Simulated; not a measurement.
## Electronic structure of AsH8NOSi2 in real space

Input

```
crystal:
  periodic: [false, false, false]
  atoms:
    - { symbol: "N", position_ang: [-1.8063, -0.8118, 0.7323] }
    - { symbol: Si, position_ang: [-0.1057, -0.498, 0.487] }
    - { symbol: O, position_ang: [0.7078, -1.9723, 0.6953] }
    - { symbol: Si, position_ang: [0.3419, 0.2857, -1.58] }
    - { symbol: As, position_ang: [0.6499, 1.0574, 2.0162] }
    - { symbol: H, position_ang: [-2.3287, 0.1614, 0.5349] }
    - { symbol: H, position_ang: [-2.1345, -1.4213, -0.0277] }
    - { symbol: H, position_ang: [1.7354, -1.7165, 0.6104] }
    - { symbol: H, position_ang: [1.7135, 0.515, -1.7176] }
    - { symbol: H, position_ang: [-0.2083, -0.7088, -2.5338] }
    - { symbol: H, position_ang: [-0.464, 1.5436, -1.7352] }
    - { symbol: H, position_ang: [-0.0272, 2.2454, 1.284] }
    - { symbol: H, position_ang: [1.9465, 1.2853, 1.249] }
basis:
  gaussian: { orbitals: def2-SVP }
hamiltonian:
  xc: pbe0
relax:
  f_tol: 0.015
  max_steps: 40
output:
  orbitals: {}
```

Command:

```sh
dft run input.yaml --threads 2 --pin off --max-ram 3072MiB --backend cpu --events-out ev --progress --plain --runs-dir out
```

The fields are those of the relaxed geometry.

Level of theory: RKS PBE0/def2-SVP.

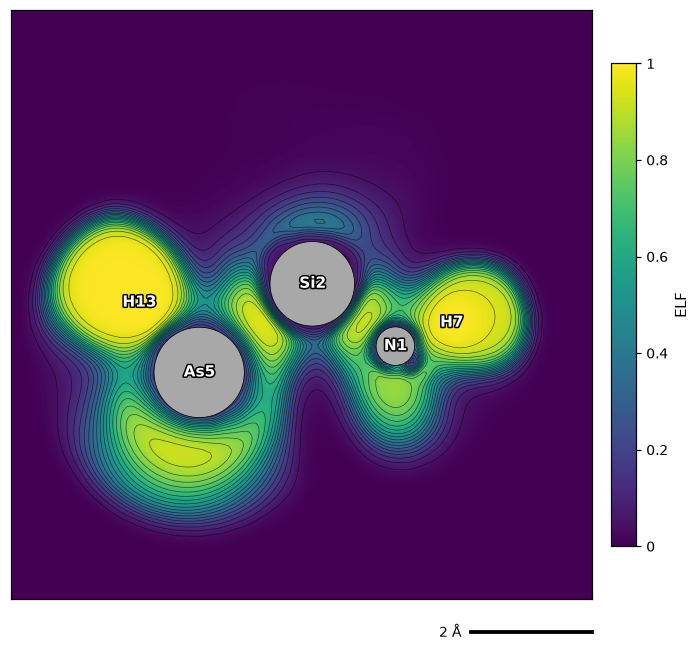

Figure 1. ELF on the plane of atoms Si2, As5 and H13. Grey discs cover the atomic cores.

Question: Read the bonding off the picture.

Answer: Atoms in the plane: N, Si, As and H.
Si–N (1.72 Å): the ELF peaks at about 0.90 between the atoms: a shared but strongly polarised pair.
Si–As (2.38 Å): the ELF peaks at about 0.95 between the atoms: a shared electron pair.
N–H (1.01 Å): the ELF climbs to about 1 towards the hydrogen, as it does in any bond to H; an ordinary covalent bond to hydrogen.
The ELF also peaks beside As5, away from the bonds: lone-pair regions.

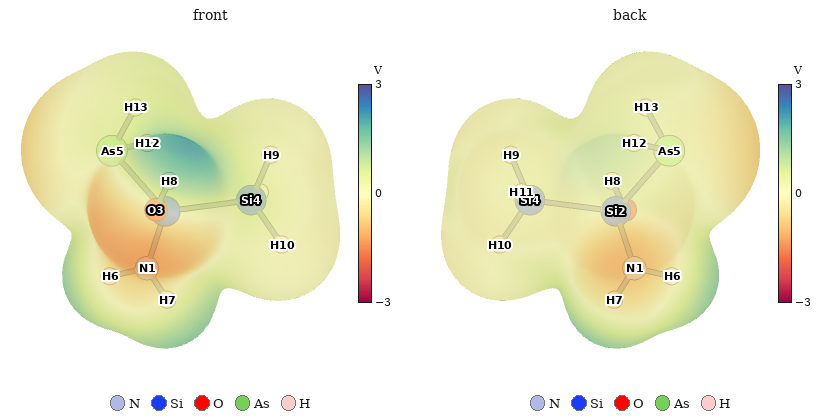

Figure 2. The electrostatic potential painted on the density surface at 0.001 e/bohr³, seen from the front and from behind; red is negative and blue positive.

Question: Where is the surface potential most negative and most positive?

Answer: The most negative region (about −1.3 V) lies over O3, the most positive (about +2.0 V) over H8. O3 is a likely acceptor of a hydrogen bond.

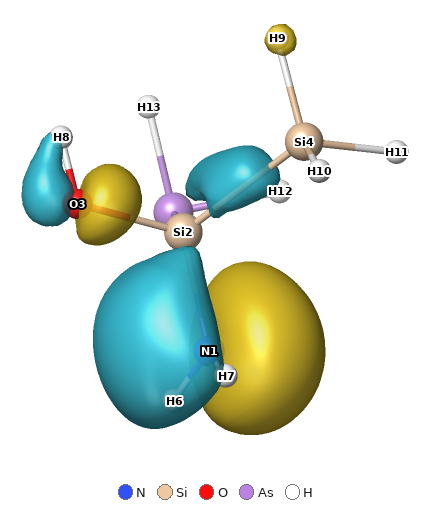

Figure 3. The HOMO−1 at ±0.1 Å⁻³ᐟ² (yellow and cyan are the two phases), seen at an oblique angle.

Question: Describe this orbital and give its energy.

Answer: It lies mainly on N1 (about 65 %); largely a lone pair of N1. Its energy is −7.71 eV.

The PBE0/def2-SVP relaxation behind this (13 atoms in its input) needed 1.7 min on 2 threads of Arm Neoverse V1, with a peak memory of 0.38 GiB. The host was shared, and the program was a development build.
